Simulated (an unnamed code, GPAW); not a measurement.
## Optical response of NaCrCl3 (model structure)

Aim: the dielectric function of NaCrCl3 (model structure), and the optical constants that follow from it. The cell was made here by substitution or stacking, whether or not such a phase is known. It was built so: All F replaced by Cl and K replaced by Na in the P4/mmm structure of KCrF3. The cell is first relaxed with the unnamed code.

Program: GPAW 26.7.0. Level of theory: DFT, RPBE, plane-wave PAW (GPAW data sets), scalar-relativistic, RPA, optical limit. Results are calculated unless marked as measured.

## 1. Starting point

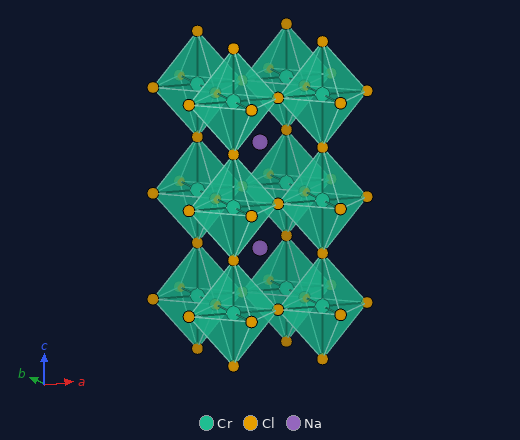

The cell as given, slightly off an axis (chromium teal, chlorine orange, sodium purple). 1×1×2 cells are drawn. Some periodic images of atoms are drawn too.

## 2. Relaxation

The structure was built or cut out here, so it is relaxed before any spectrum is computed.

This step: DFT, RPBE, plane-wave PAW, default files, scalar-relativistic, relaxation (unnamed code).

input.yaml

```yaml
crystal:
  lattice:
    - [4.79742365, 0.0, 0.0]
    - [0.0, 4.79742365, 0.0]
    - [0.0, 0.0, 5.39162371]
  atoms:
    - { symbol: Cr, position: [0.0, 0.0, 0.0], spin: 3.0 }
    - { symbol: Cl, position: [0.5, 0.0, 0.0] }
    - { symbol: Cl, position: [0.0, 0.5, 0.0] }
    - { symbol: Cl, position: [0.0, 0.0, 0.5] }
    - { symbol: Na, position: [0.5, 0.5, 0.5] }
magnetization:
  spin_polarized: true
kpoints:
  mp_grid: { grid: [5, 5, 4] }
scf:
  occupations: { method: fermi_dirac, width: 0.05 }
hamiltonian:
  xc: rpbe
output:
  forces: true
  stress: true
relax:
  f_tol: 0.02
  max_steps: 50
  cell: {}
```

On the command line:

```bash
$ dft run input.yaml --threads 1 --pin off --max-ram 4096MiB --backend cpu --events-out ev --progress --plain --runs-dir out
```

Numbers of over 12 decimals in the logs are rounded to 6 here.

Log:

```text
Engine: dft, x86_64-unknown-linux-gnu
Pseudopotentials: kind: paw
Pseudopotential: Cr, paw, valence charge 14, recommended cutoff 420 eV (normal), Cr.paw
Pseudopotential: Cl, paw, valence charge 7, recommended cutoff 420 eV (normal), Cl.paw
Pseudopotential: Na, paw, valence charge 9, recommended cutoff 420 eV (normal), Na.paw
Functional definition: RPBE
  parameter kappa = 0.804
  parameter beta = 0.066725
  exchange = rpbe_x(kappa = kappa, mu = beta*pi^2/3)
  correlation = pbe_c(beta = beta)
Crystal: 5 atoms, lattice volume = 124.090 Å³
Basis set: ecut = 420 eV, 2391 PW (Γ), exchange–correlation on 72×72×80 points (8 copies of the dense FFT grid, shifted against one another)
Bands: 29, of which v1, the nominal top of the filled ones, is band 22 counted from 1 (21 counted from 0)
Symmetry: 16 space group operations
Space group: P4/mmm (ITA 123), of the structure as read, at distance tolerance 5.0e-5 Å
Magnetic group: BNS 123.339 (UNI 999), of the structure as read, at distance tolerance 5.0e-5 Å
k-points: 18 of 100
Non-local potential: Cr, projectors of the file, l = 0: 3, l = 1: 2, l = 2: 3, l = 3: 1
Non-local potential: Cl, projectors of the file, l = 0: 2, l = 1: 2, l = 2: 2
Non-local potential: Na, projectors of the file, l = 0: 3, l = 1: 2, l = 2: 1
PAW form: soft (Blöchl's): semilocal exchange-correlation on the pseudo side does not see the compensation charge
PAW frozen core: Cr, regenerated for the run's functional, and the local potential with it (the file was generated under x = pbe(κ = 0.804, μ = 0.219515), c = pbe(β = 0.066725))
PAW frozen core: Cl, regenerated for the run's functional, and the local potential with it (the file was generated under x = pbe(κ = 0.804, μ = 0.219515), c = pbe(β = 0.066725))
PAW frozen core: Na, regenerated for the run's functional, and the local potential with it (the file was generated under x = pbe(κ = 0.804, μ = 0.219515), c = pbe(β = 0.066725))
PAW one-centre angular grid: Cr, 590 points (default); XC on 64 Gauss nodes
PAW one-centre angular grid: Cl, 110 points (default); XC on 64 Gauss nodes
PAW one-centre angular grid: Na, 110 points (default); XC on 64 Gauss nodes
Initial density: superposition of atomic densities (chi_scale 0.1, normalization cell, long waves kept (reshape's long-wave potential 0.02 eV rms))
Starting moments: Σ|m| = 3 μB on 1 of 5 sites
Initial wavefunctions: pseudopotential atomic-orbital guess
Functional: x = rpbe, c = pbe(β = 0.066725)
SCF iter   1: F=—  HF=-8128.063809 eV  |F-HF|=—  |Δ(HF+E_count)|=         —  Δρ=6.51e-2 (↑6.51e-2 ↓2.46e-2)  dr2=5.78e0  dr2_m=1.40e0  M=3.895 μB ∫|m|=3.928 μB  β_m=0.30  ethr=3.10e-3  ⟨swp⟩=6.3  Hψ=4269  notcnv=0
Mixer restart at iter 1: flushing history
preconditioner: auto → Kerker (q_TF=auto, 2.295 Å⁻¹)  [metal: Δε(μ)=0.087 eV  Ē_g=8.813 eV  σ=0.050 eV  W_gap=0.41  n_scr=26 (ndim 8)  ℏωp=17.6 eV  f_vac=0.008  D(μ)=1.90/eV (n_scr^D=6)]
spin=Collinear: Kerker preconditioning applied to the charge; magnetization (m = ρ↑ − ρ↓) channel mixes plain (no charge-response kernel on spin).
SCF iter   2: F=—  HF=-8127.106174 eV  |F-HF|=—  |Δ(HF+E_count)|=   9.58e-1  Δρ=3.67e-2 (↑3.67e-2 ↓2.14e-2)  dr2=1.48e0  dr2_m=7.06e-1  M=3.996 μB ∫|m|=4.038 μB  β_m=0.47  ethr=3.10e-3  ⟨swp⟩=2.7  Hψ=2388  notcnv=0  defer=13
SCF iter   3: F=—  HF=-8127.079597 eV  |F-HF|=—  |Δ(HF+E_count)|=   2.66e-2  Δρ=1.06e-2 (↑1.06e-2 ↓8.99e-3)  dr2=1.85e-1  dr2_m=7.88e-2  M=4.000 μB ∫|m|=4.096 μB  β_m=0.60  ethr=3.10e-3  ⟨swp⟩=2.5  Hψ=2093  notcnv=0  defer=14
SCF iter   4: F=—  HF=-8127.158214 eV  |F-HF|=—  |Δ(HF+E_count)|=         —  Δρ=2.69e-3 (↑2.37e-3 ↓2.69e-3)  dr2=4.87e-2  dr2_m=3.19e-4  M=4.000 μB ∫|m|=4.134 μB  β_m=0.60  ethr=4.20e-4  ⟨swp⟩=2.9  Hψ=2073  notcnv=0  defer=14
Mixer restart at iter 4: flushing history
SCF iter   5: F=—  HF=-8127.162551 eV  |F-HF|=—  |Δ(HF+E_count)|=   4.34e-3  Δρ=1.58e-3 (↑1.43e-3 ↓1.58e-3)  dr2=2.05e-2  dr2_m=3.49e-4  M=4.000 μB ∫|m|=4.142 μB  β_m=0.80  ethr=1.11e-4  ⟨swp⟩=2.0  Hψ=1390  notcnv=0  defer=14
SCF iter   6: F=—  HF=-8127.165273 eV  |F-HF|=—  |Δ(HF+E_count)|=   2.72e-3  Δρ=1.07e-3 (↑1.07e-3 ↓5.67e-4)  dr2=4.63e-3  dr2_m=1.72e-4  M=4.000 μB ∫|m|=4.147 μB  β_m=0.75  ethr=4.65e-5  ⟨swp⟩=2.6  Hψ=1830  notcnv=0  defer=20
SCF iter   7: F=—  HF=-8127.165078 eV  |F-HF|=—  |Δ(HF+E_count)|=   1.94e-4  Δρ=3.95e-4 (↑3.95e-4 ↓3.24e-4)  dr2=1.09e-3  dr2_m=7.40e-6  M=4.000 μB ∫|m|=4.151 μB  β_m=0.87  ethr=1.05e-5  ⟨swp⟩=2.0  Hψ=2002  notcnv=0  defer=22
SCF iter   8: F=—  HF=-8127.165333 eV  |F-HF|=—  |Δ(HF+E_count)|=   2.55e-4  Δρ=2.13e-4 (↑2.13e-4 ↓8.21e-5)  dr2=1.23e-4  dr2_m=9.71e-6  M=4.000 μB ∫|m|=4.150 μB  β_m=0.94  ethr=2.47e-6  ⟨swp⟩=2.0  Hψ=1675  notcnv=0  defer=26
SCF iter   9: F=—  HF=-8127.165384 eV  |F-HF|=—  |Δ(HF+E_count)|=   5.02e-5  Δρ=5.46e-5 (↑5.46e-5 ↓4.41e-5)  dr2=3.09e-5  dr2_m=1.35e-7  M=4.000 μB ∫|m|=4.150 μB  β_m=0.97  ethr=2.80e-7  ⟨swp⟩=2.3  Hψ=1738  notcnv=0  defer=26
SCF iter  10: F=—  HF=-8127.165673 eV  |F-HF|=—  |Δ(HF+E_count)|=   2.89e-4  Δρ=3.64e-5 (↑3.64e-5 ↓2.83e-5)  dr2=8.40e-6  dr2_m=1.22e-7  M=4.000 μB ∫|m|=4.150 μB  β_m=0.98  ethr=7.02e-8  ⟨swp⟩=2.0  Hψ=1795  notcnv=0  defer=26
SCF iter  11: F=—  HF=-8127.165676 eV  |F-HF|=—  |Δ(HF+E_count)|=   3.39e-6  Δρ=1.27e-5 (↑1.27e-5 ↓1.06e-5)  dr2=1.33e-6  dr2_m=9.11e-9  M=4.000 μB ∫|m|=4.150 μB  β_m=0.99  ethr=1.91e-8  ⟨swp⟩=2.0  Hψ=1731  notcnv=0  defer=26
SCF iter  12: F=—  HF=-8127.165678 eV  |F-HF|=—  |Δ(HF+E_count)|=   1.17e-6  Δρ=9.12e-6 (↑9.12e-6 ↓4.59e-6)  dr2=2.80e-7  dr2_m=1.19e-8  M=4.000 μB ∫|m|=4.150 μB  β_m=1.00  ethr=3.02e-9  ⟨swp⟩=2.0  Hψ=1654  notcnv=0  defer=26
SCF iter  13: F=-8127.165678 eV  HF=-8127.165678 eV  |F-HF|=3.73e-8  |Δ(HF+E_count)|=   3.50e-7  Δρ=1.28e-6 (↑1.28e-6 ↓1.28e-6)  dr2=1.11e-8  dr2_m=5.02e-11  M=4.000 μB ∫|m|=4.150 μB  ethr=2.27e-10  ⟨swp⟩=2.1  Hψ=3506  notcnv=0
SCF 1 converged in 13 iterations: F = -8127.165678 eV  dr2 = 1.11e-8
  greatest PAW one-centre occupation: 1.000 electrons in one spin orbital (limit 2), on the Cr atom at site 0 (counted from 0), in its partial waves of l = 0
relax step   1: F+E_penalty+E_count = -8127.16567793 eV  Δ(F+E_penalty+E_count) = +0.000e0 eV  max|allowed force component| = 3.495e-29 eV/Å  Δτ_max = 0.0000 Å  P = +1.212 GPa  Ω = 124.090 Å³  (13 SCF iters, dr2 threshold 1.00e-7 eV, accepted)
Crystal: 5 atoms, lattice volume = 125.801 Å³
Basis set: ecut = 420 eV, 2485 PW (Γ), exchange–correlation on 72×72×80 points (8 copies of the dense FFT grid, shifted against one another)
Initial density: handed on by an earlier stage of this run
[...]
SCF iter   6: F=—  HF=-8127.288271 eV  |F-HF|=—  |Δ(HF+E_count)|=   9.94e-6  Δρ=2.00e-5 (↑2.00e-5 ↓1.15e-5)  dr2=4.27e-7  dr2_m=1.04e-7  M=4.000 μB ∫|m|=4.173 μB  β_m=0.66  ethr=6.30e-8  ⟨swp⟩=2.0  Hψ=1731  notcnv=0
SCF iter   7: F=-8127.288272 eV  HF=-8127.288272 eV  |F-HF|=1.52e-8  |Δ(HF+E_count)|=   3.49e-7  Δρ=9.88e-6 (↑9.88e-6 ↓3.07e-6)  dr2=4.59e-8  dr2_m=3.86e-8  M=4.000 μB ∫|m|=4.173 μB  ethr=9.69e-10  ⟨swp⟩=2.0  Hψ=3825  notcnv=0
SCF 3 converged in 7 iterations: F = -8127.288272 eV  dr2 = 4.59e-8
relax step   3: F+E_penalty+E_count = -8127.28827182 eV  Δ(F+E_penalty+E_count) = -7.717e-2 eV  max|allowed force component| = 6.532e-29 eV/Å  Δτ_max = 0.0000 Å  P = +0.004 GPa  Ω = 125.968 Å³  energy of the carried Pulay correction = -2.418e-4 eV  (7 SCF iters, dr2 threshold 5.00e-7 eV, accepted)
[...]
relax step   4: F+E_penalty+E_count = -8127.29148801 eV  Δ(F+E_penalty+E_count) = -3.216e-3 eV  max|allowed force component| = 2.509e-29 eV/Å  Δτ_max = 0.0000 Å  P = +0.207 GPa  Ω = 125.140 Å³  energy of the carried Pulay correction = -1.764e-4 eV  (7 SCF iters, dr2 threshold 5.00e-7 eV, accepted)
[...]
relax step   5: F+E_penalty+E_count = -8127.29439337 eV  Δ(F+E_penalty+E_count) = -2.905e-3 eV  max|allowed force component| = 2.560e-29 eV/Å  Δτ_max = 0.0000 Å  P = -0.000 GPa  Ω = 125.874 Å³  energy of the carried Pulay correction = -2.448e-4 eV  (6 SCF iters, dr2 threshold 5.00e-7 eV, accepted)
Basis set: ecut = 420 eV, 2501 PW (Γ), exchange–correlation on 72×72×72 points (8 copies of the dense FFT grid, shifted against one another)
Initial wavefunctions: pseudopotential atomic-orbital guess (no wavefunctions were taken with the density)
iter 1 solved again at ethr=4.33e-7 eV; its pass at ethr=3.10e-3 eV (dr2=1.90e-4 eV) is discarded
SCF iter   1: F=—  HF=-8127.287621 eV  |F-HF|=—  |Δ(HF+E_count)|=         —  Δρ=2.00e-4 (↑2.00e-4 ↓1.42e-4)  dr2=8.53e-6  dr2_m=2.97e-6  M=4.000 μB ∫|m|=4.174 μB  β_m=0.65  ethr=4.33e-7  ⟨swp⟩=3.0  Hψ=6925  notcnv=0
preconditioner: auto → none  [metal: Δε(μ)=0.074 eV  Ē_g=10.024 eV  σ=0.050 eV  W_gap=0.33  n_scr=18 (ndim 8)  ℏωp=17.5 eV  f_vac=0.163  D(μ)=1.70/eV (n_scr^D=6)]
SCF iter   2: F=—  HF=-8127.294189 eV  |F-HF|=—  |Δ(HF+E_count)|=   6.57e-3  Δρ=7.34e-5 (↑7.34e-5 ↓5.34e-5)  dr2=4.00e-6  dr2_m=4.09e-7  M=4.000 μB ∫|m|=4.174 μB  β_m=0.52  ethr=1.94e-8  ⟨swp⟩=2.1  Hψ=2045  notcnv=0
SCF iter   3: F=—  HF=-8127.294952 eV  |F-HF|=—  |Δ(HF+E_count)|=   7.63e-4  Δρ=3.65e-5 (↑3.65e-5 ↓2.48e-5)  dr2=3.99e-7  dr2_m=1.29e-7  M=4.000 μB ∫|m|=4.174 μB  β_m=0.57  ethr=9.10e-9  ⟨swp⟩=2.0  Hψ=1683  notcnv=0
SCF iter   4: F=—  HF=-8127.295184 eV  |F-HF|=—  |Δ(HF+E_count)|=   2.31e-4  Δρ=9.09e-6 (↑9.09e-6 ↓4.74e-6)  dr2=1.53e-7  dr2_m=1.26e-8  M=4.000 μB ∫|m|=4.174 μB  β_m=0.52  ethr=9.06e-10  ⟨swp⟩=2.0  Hψ=1832  notcnv=0
SCF iter   5: F=—  HF=-8127.295188 eV  |F-HF|=—  |Δ(HF+E_count)|=   3.78e-6  Δρ=3.56e-6 (↑3.56e-6 ↓2.42e-6)  dr2=1.56e-8  dr2_m=3.28e-9  M=4.000 μB ∫|m|=4.174 μB  β_m=0.75  ethr=3.48e-10  ⟨swp⟩=2.0  Hψ=1770  notcnv=0
SCF iter   6: F=—  HF=-8127.295189 eV  |F-HF|=—  |Δ(HF+E_count)|=   9.11e-7  Δρ=9.59e-7 (↑9.59e-7 ↓7.73e-7)  dr2=3.49e-9  dr2_m=2.58e-10  M=4.000 μB ∫|m|=4.174 μB  β_m=0.78  ethr=3.54e-11  ⟨swp⟩=2.0  Hψ=1805  notcnv=0
SCF iter   7: F=—  HF=-8127.294909 eV  |F-HF|=—  |Δ(HF+E_count)|=   2.80e-4  Δρ=2.66e-6 (↑2.66e-6 ↓2.25e-6)  dr2=3.00e-8  dr2_m=8.77e-10  M=4.000 μB ∫|m|=4.174 μB  β_m=0.78  ethr=7.93e-12  ⟨swp⟩=3.4  Hψ=2506  notcnv=0
SCF iter   8: F=—  HF=-8127.294909 eV  |F-HF|=—  |Δ(HF+E_count)|=   3.41e-7  Δρ=1.90e-6 (↑1.90e-6 ↓1.61e-6)  dr2=1.60e-8  dr2_m=4.08e-10  M=4.000 μB ∫|m|=4.174 μB  β_m=0.89  ethr=7.93e-12  ⟨swp⟩=2.0  Hψ=1728  notcnv=0
SCF iter   9: F=—  HF=-8127.294910 eV  |F-HF|=—  |Δ(HF+E_count)|=   2.30e-7  Δρ=1.18e-6 (↑1.18e-6 ↓1.06e-6)  dr2=6.82e-9  dr2_m=1.29e-10  M=4.000 μB ∫|m|=4.174 μB  β_m=0.80  ethr=7.93e-12  ⟨swp⟩=2.0  Hψ=1729  notcnv=0
SCF iter  10: F=—  HF=-8127.294910 eV  |F-HF|=—  |Δ(HF+E_count)|=   1.48e-7  Δρ=2.07e-7 (↑2.07e-7 ↓1.86e-7)  dr2=2.22e-10  dr2_m=3.23e-12  M=4.000 μB ∫|m|=4.174 μB  β_m=0.90  ethr=7.93e-12  ⟨swp⟩=2.0  Hψ=1805  notcnv=0
SCF iter  11: F=-8127.294910 eV  HF=-8127.294910 eV  |F-HF|=3.69e-10  |Δ(HF+E_count)|=   5.21e-9  Δρ=5.95e-8 (↑5.95e-8 ↓5.71e-8)  dr2=2.18e-11  dr2_m=1.98e-13  M=4.000 μB ∫|m|=4.174 μB  ethr=1.00e-12  ⟨swp⟩=2.3  Hψ=3663  notcnv=0
SCF 6 converged in 11 iterations: F = -8127.294910 eV  dr2 = 2.18e-11
relax step   6: F+E_penalty+E_count = -8127.29490973 eV  Δ(F+E_penalty+E_count) = -5.164e-4 eV  max|allowed force component| = 1.530e-29 eV/Å  Δτ_max = 0.0000 Å  P = +0.018 GPa  Ω = 125.874 Å³  stress off target by 3.10e-2 GPa  SCF on the basis re-selected at this cell (its energy is not comparable with the rows above)  (11 SCF iters)
basis re-selected at this cell: Δ(F+E_penalty+E_count) = -5.164e-4 eV, ΔP = +0.018 GPa vs the last step (what re-selecting the basis moved, of the pressure what is left beyond the Pulay correction that the steps carried, after the strain that the cell walked since its last selection, with what the two solves' SCF thresholds leave and, on support functions, any second-order correction that the steps lacked; it is no measure of the basis error at this ecutwfc). The dense FFT grid was sized anew with the basis: this SCF ran on 36×36×36 points, the steps before it on 36×36×40, so part of this shift can come from that change (see relax.cell in the input reference). [rest of the remark cut]
SCF converged after 11 iterations
Magnetization: 4.0000 μB (24.0000 up, 20.0000 down)
Absolute magnetization: 4.1716 μB (∫|ρ↑−ρ↓|, with the PAW one-centre terms)
Spin contamination: 0.0338 ħ² per cell (⟨S²⟩ above its minimum at these occupations)
Per-site moments (μB) at R_I (Å): [(3.500029, 1.027124), (0.00336487, 1.036925), (0.00336487, 1.036925), (-0.000729738, 1.027124), (0.00214184, 1.459520)]
Free energy (F): -8127.294910 eV
Harris-Foulkes:  -8127.294910 eV  (|F-HF|=3.69e-10)
Internal energy: -8127.281805 eV  (E = F + TS)
E sigma→0 (E₀):  -8127.288358 eV
Entropy (-TS):   -0.013104 eV (-2.621 meV/atom)
Fermi energy:    4.714146 eV
--- Per-component energies (eV) ---
  E_band       = -621.286380
  E_kinetic    = 944.963868
  E_local      = -4487.812450  (includes V_loc(G=0)·N_el)
  E_nonlocal   = 283.008147
  E_hartree    = 1752.686556
  E_xc         = -499.759348
  E_vxc        = -591.715054  (∫ρ·V_xc dr)
  E_paw        = -3458.221556  (= ΣΔE_a)
  E_vpaw       = -275.104387  (= ΣTr[D̂ρ^β])
  E_aug_tail   = 0.000599  (compensation charges beyond the density's cutoff)
  E_ewald      = -2661.946048
  E_core_change = -0.201574  (= ΣΔE_core)
  E_smearing   = -0.013104  (= −TS)
  E_closure    = -0.000000  (closes the sum)
  Σ components = -8127.294910   (vs F -8127.294910, Δ=0.00e0)
--- Forces (eV/Å), atoms counted from 1 ---
  atom   1  Cr    -0.00000000    -0.00000000     0.00000000
  atom   2  Cl    -0.00000000     0.00000000     0.00000000
  atom   3  Cl     0.00000000     0.00000000     0.00000000
  atom   4  Cl    -0.00000000    -0.00000000     0.00000000
  atom   5  Na     0.00000000     0.00000000     0.00000000
  max |Σ_I F_I| component: 1.89e-29 eV/Å
--- Stress (GPa, compression-positive) ---
        0.011284       0.000000       0.000000
        0.000000       0.011284       0.000000
        0.000000       0.000000       0.030975
  P = ⅓ Tr σ = 0.0178 GPa (0.178 kbar)
--- Relaxed structure (5 steps of the walk, 5 accepted, 1 SCFs on fresh bases) ---
  F+E_penalty+E_count = -8127.29490973 eV   max|allowed force component| = 1.530e-29 eV/Å   (the final SCF, on the basis selected at the relaxed cell)
  cell:  # Å, volume = 125.8740 Å³
    - [5.027517, 0, 0.0]
    - [0, 5.027517, 0.0]
    - [0.0, 0.0, 4.979996]
  atoms:
    - { symbol: Cr, position: [0, 0, 0.0] }
    - { symbol: Cl, position: [0.5, 0, 0.0] }
    - { symbol: Cl, position: [0, 0.5, 0.0] }
    - { symbol: Cl, position: [0, 0, 0.5] }
    - { symbol: Na, position: [0.5, 0.5, 0.5] }
```

Wall time 28 s (1 thread of AMD EPYC 9R45, shared host); peak memory 0.51 GiB.

Relaxation path:

```tsv
step	energy less that of the first step (eV)	largest force component (eV/Å)	pressure (GPa)	volume (Å³)
1	0.0000	0.0000	1.21	124.09
2	-0.0454	0.0000	0.50	125.80
3	-0.1226	0.0000	0.00	125.97
4	-0.1258	0.0000	0.21	125.14
5	-0.1287	0.0000	0.00	125.87
6*	-0.1292	0.0000	0.02	125.87
```

Relaxation steps marked * repeat the geometry before them on a plane-wave basis chosen anew for their cell, so energy and pressure can jump there.

The run keeps the 16 symmetry operations that it works with, so distortions that break them were not tested.

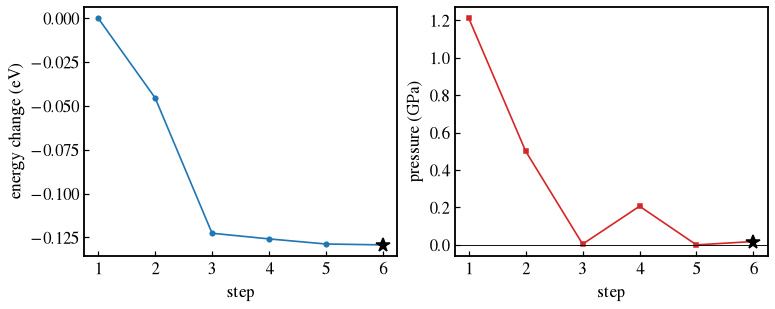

Energy and pressure along the relaxation. Stars mark steps on a basis chosen anew.

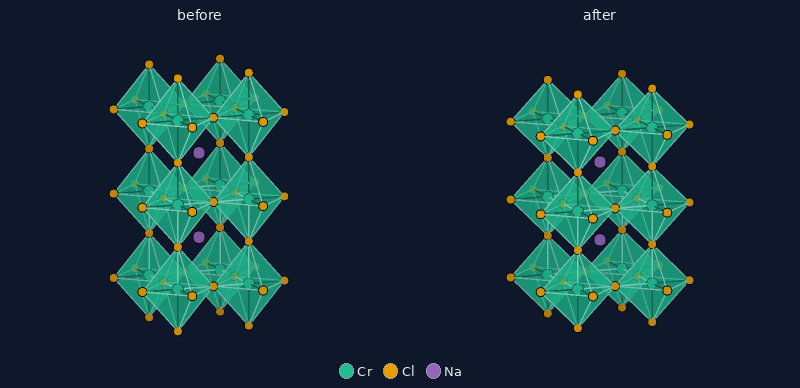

The structure before and after the relaxation, drawn at the same scale.

```tsv
conventional cell, symmetrised	before	after	change
a (Å)	4.797	5.028	+4.8 %
b (Å)	4.797	5.028	+4.8 %
c (Å)	5.392	4.980	-7.6 %
volume (Å³/atom)	24.82	25.17	+1.4 %
```

Final coordinates:

```xyz
5
Lattice="5.0275 0.0000 0.0000 0.0000 5.0275 0.0000 0.0000 0.0000 4.9800" Properties=species:S:1:pos:R:3 pbc="T T T"
Cr    0.0000    0.0000    0.0000
Cl    2.5138    0.0000    0.0000
Cl    0.0000    2.5138    0.0000
Cl    0.0000    0.0000    2.4900
Na    2.5138    2.5138    2.4900
```

The relaxation ends with a pressure of 0.02 GPa.

(Part 1 of 3 ends here.)

[Machine, clock and banner lines and Python warnings are left out of the logs.]

[Logs are printed without paths, hosts, clocks, repeated set-up lines and the standing remarks that a program may print on its own settings, such as how far it seeks lower states.]

[Hosts, paths, dates, database ids (printed as entryN), source tags and the programs' standing remarks are cut or masked in the printed files.]
